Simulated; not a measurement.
# C$_{2}$O$_{2}$W (charge +1): single-point calculation

C$_{2}$O$_{2}$W, charge +1, multiplicity 2, computed with UKS wB97M-V/def2-TZVPP.

The geometry comes from this level: PBE0-D4/def2-TZVPP.

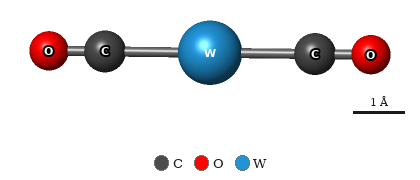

*The structure (ball-and-stick view, seen on its broad side). Sticks mark near contacts.*

Bond lengths as drawn: C–O 1.12 Å and C–W 2.11 Å.

Input file:
```yaml
crystal:
  periodic: [false, false, false]
  atoms:
    - { symbol: C, position_ang: [0.00046387, -0.00042482, -2.10732549] }
    - { symbol: O, position_ang: [-0.00030297, 0.00027753, -3.23058819] }
    - { symbol: C, position_ang: [-0.00046387, 0.00042482, 2.10732549] }
    - { symbol: O, position_ang: [0.00030297, -0.00027753, 3.23058819] }
    - { symbol: W, position_ang: [0.0, 0.0, 0.0] }
magnetization:
  spin_polarized: true
  initial_magnetization: 1
total_charge: 1
basis:
  gaussian: { orbitals: def2-TZVPP }
hamiltonian:
  xc: { name: wB97M-V }
```

Run on 4 threads of Arm Neoverse V2, 24 GiB of memory available, shared host.

Command:
```bash
dft run input.yaml --threads 4 --pin off --max-ram 10240MiB --backend cpu --events-out ev --progress --plain --runs-dir out
```

What the program printed:
```
Engine: dft, aarch64-unknown-linux-gnu
Functional definition: wB97M-V
  parameter omega = 0.3/bohr
  parameter cx = 0.15
  parameter cx01 = 1.007
  parameter cx10 = 0.259
  parameter css00 = 0.443
  parameter css04 = -1.437
  parameter css10 = -4.535
  parameter css20 = -3.390
  parameter css43 = 4.278
  parameter cos00 = 1.000
  parameter cos10 = 1.358
  parameter cos20 = 2.924
  parameter cos21 = -8.812
  parameter cos60 = -1.390
  parameter cos61 = 9.142
  parameter b = 6.0
  parameter c = 0.01
  gx(w, u) = 1 - cx + cx01*u + cx10*w
  gss(w, u) = css00 + css04*u^4 + css10*w + css20*w^2 + css43*w^4*u^3
  gos(w, u) = cos00 + cos10*w + (cos20 + cos21*u)*w^2 + (cos60 + cos61*u)*w^6
  exchange = spin_sum(e_x_unif_sr(omega)*gx(b97_w, b97_u_x)) + cx*exact_x_sr(omega) + exact_x_lr(omega)
  correlation = spin_sum(e_c_pw_mod_same_spin*gss(b97_w, b97_u_same))
      + integral(e_c_pw_mod_opposite_spin*gos(b97_w_opposite, b97_u_opposite)) + vv10(b, c)
1002 factors; their error is unknown
204 factors; integrals over basis functions are off by at most 2.8e-5 eV
mean field evaluation 1: about -7963.1611 eV, gradient 6.5e1 eV
mean field evaluation 2: about -7688.4713 eV, gradient 2.1e2 eV
mean field evaluation 4: about -7980.2401 eV, gradient 9.8e0 eV
mean field evaluation 8: about -7980.6141 eV, gradient 4.2e-2 eV
mean field evaluation 16: about -7980.6301 eV, gradient 1.9e-2 eV
mean field evaluation 32: about -7981.4262 eV, gradient 1.5e-5 eV
mean field evaluation 64: about -7981.4262 eV, gradient 5.0e-5 eV
mean field evaluation 96: about -7981.4208 eV, gradient 7.7e-1 eV
mean field evaluation 128: about -7979.4734 eV, gradient 1.2e1 eV
mean field evaluation 160: about -7981.4859 eV, gradient 9.5e-1 eV
mean field evaluation 192: about -7981.4196 eV, gradient 8.0e-1 eV
mean field evaluation 224: about -7981.4968 eV, gradient 1.3e-1 eV
mean field evaluation 256: about -7981.2977 eV, gradient 1.5e0 eV
mean field evaluation 288: about -7981.4988 eV, gradient 8.3e-4 eV
mean field -7981.49887693 eV, -293.3146736730 hartree, gradient 1.4e-6 eV, S^2 2.213867; 24 other end points of the search recorded, 0 dependent functions left out
reference -7981.49892232 eV, -293.3146753410 hartree; 21, 20 occupied and 159, 160 virtual orbitals, 1002 factors
Total energy: -7981.49892232 eV, -293.3146753410 hartree
```

Results in brief:

- outcome: converged
- total energy: −7981.4989 eV
- ⟨S²⟩: 2.214
- SCF solution under orbital rotations: stable
- wall time: 15 min (CPU time 59 min)
- peak memory: 0.98 GiB

Notes:

⟨S²⟩ is 2.21 against 0.75 for a pure state: the solution is spin-contaminated.
